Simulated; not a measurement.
BClH₂O₂···SiH₄

Input file:

```
crystal:
  periodic: [false, false, false]
  atoms:
    - { symbol: B, position_ang: [-0.693926, 1.311618, 0.01921] }
    - { symbol: Cl, position_ang: [-0.138135, 2.101526, -1.538313] }
    - { symbol: O, position_ang: [-1.891384, 0.681023, 0.069961] }
    - { symbol: O, position_ang: [0.104509, 1.422587, 1.099654] }
    - { symbol: H, position_ang: [0.685915, -0.356142, -1.047761] }
    - { symbol: Si, position_ang: [1.055693, -1.437721, -0.16117] }
    - { symbol: H, position_ang: [-2.384661, 0.716985, -0.758609] }
    - { symbol: H, position_ang: [-0.297569, 1.039168, 1.892581] }
    - { symbol: H, position_ang: [2.292843, -1.086805, 0.589877] }
    - { symbol: H, position_ang: [-0.043797, -1.722704, 0.801616] }
    - { symbol: H, position_ang: [1.310612, -2.669635, -0.966948] }
basis:
  gaussian: { orbitals: def2-SVP }
hamiltonian:
  xc: b3lyp
relax:
  f_tol: 0.03
  max_steps: 50
output:
  orbitals: {}
```

Command:

```sh
dft run input.yaml --threads 2 --pin off --max-ram 3072MiB --backend cpu --events-out ev --progress --plain --runs-dir out
```

The fields are those of the relaxed geometry.

Theory: RKS B3LYP/def2-SVP.

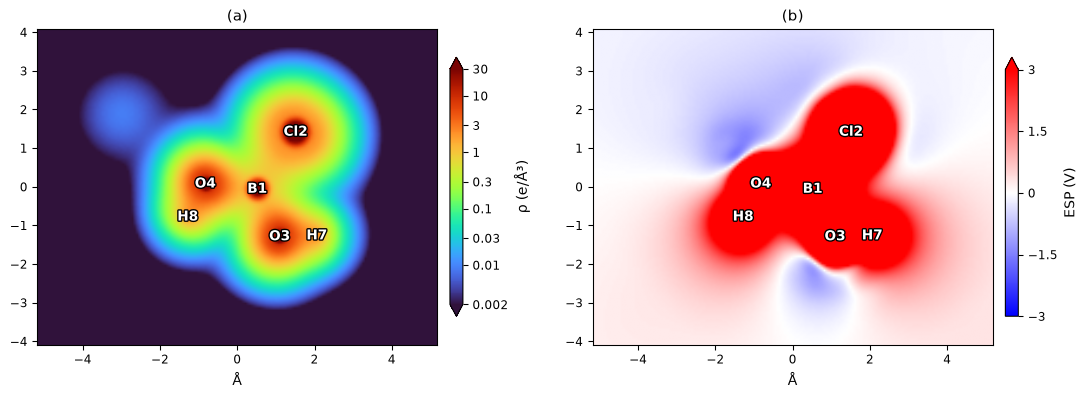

Figure 1. (a) electron density; (b) electrostatic potential on the plane of atoms Cl2, B1 and O4.

**What do the fields say about this system?**

The plane passes through B, Cl, O and H nuclei. B–O (1.35 Å): ρ is about 2.2 e/Å³ halfway. B–Cl (1.78 Å): the density is about 1.3 e/Å³ at the midpoint. O–H (0.97 Å): the density is about 3.7 e/Å³ at the midpoint. Outside the dense part of the complex the potential is most negative (−1.5 V) near O4.

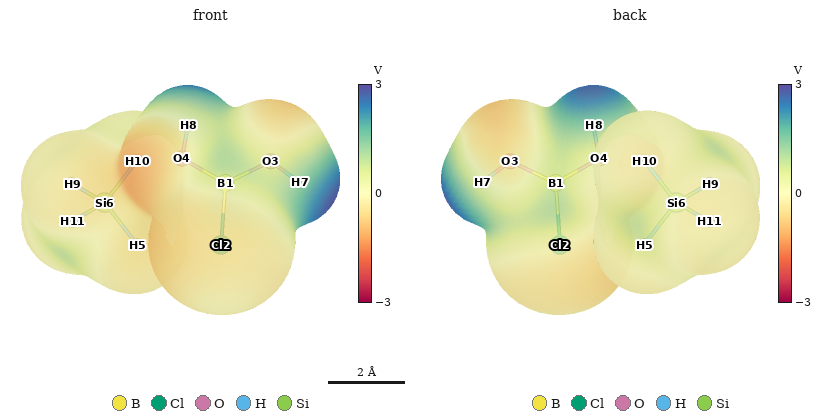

Figure 2. The electrostatic potential painted on the density surface at 0.002 e/bohr³, seen from the front and from behind; the colour scale runs from red (negative) to blue (positive).

**Which sites attract a positive test charge, and which a negative one?**

A positive charge is drawn to the negative regions and a negative charge to the positive ones. The most negative region (about −1.2 V) lies over O4, the most positive (about +2.8 V) over H7 and H8. O4 is a likely acceptor of a hydrogen bond.

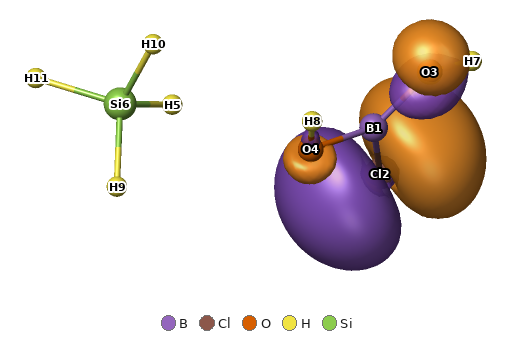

Figure 3. The HOMO at ±0.1 Å⁻³ᐟ² (orange and purple are the two phases), seen from one side.

**Where does this orbital lie, and at what energy?**

By Hirshfeld shares it lies mainly on Cl2 (about 85 %) and O3 (about 5 %); largely a lone pair of Cl2. Its energy is −8.56 eV.

Time and hardware: the B3LYP/def2-SVP relaxation behind this (11 atoms in its input) took 75 s on 2 threads of Arm Neoverse V1, with a peak memory of 0.24 GiB. The host was shared, and the program was a development build.
